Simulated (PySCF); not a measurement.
```xyz
14
charge 0, multiplicity 1
B     0.6323    1.2633    0.3301
C    -0.9035    1.0273   -0.1063
C    -1.1431   -0.5191    0.0208
C     0.2066   -1.1223   -0.3228
C     1.3092   -0.1416    0.2113
H     1.1685    2.2074    0.4844
H    -1.7712    1.5786    0.2728
H    -0.8268    1.2944   -1.1897
H    -1.4270   -0.7400    1.0370
H    -1.9583   -0.9186   -0.6294
H     0.1267   -2.1831   -0.0097
H     0.2558   -1.1053   -1.3929
H     2.1701   -0.1782   -0.4149
H     1.6659   -0.4952    1.1728
```

Geometry: a frame of a GFN2-xTB molecular-dynamics simulation, not a minimum.

Work out the structure from the coordinates.

The molecule is C4H9B. As SMILES it reads `B1CCCC1`. Independent rings (smallest set): 1 of 5 members. Among its groups: B–H bond. Coordination, clear cases only: 1 B trigonal planar; 3 C tetrahedral.

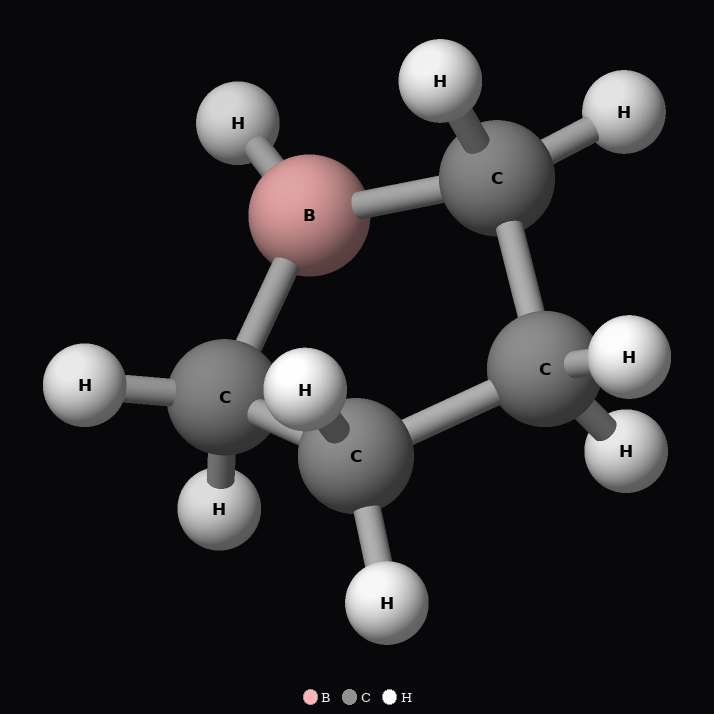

Run time: the PBE0/pcSseg-1 NMR shielding run behind this (14 atoms in its input) took 19 s of wall time on one thread (processor not recorded).
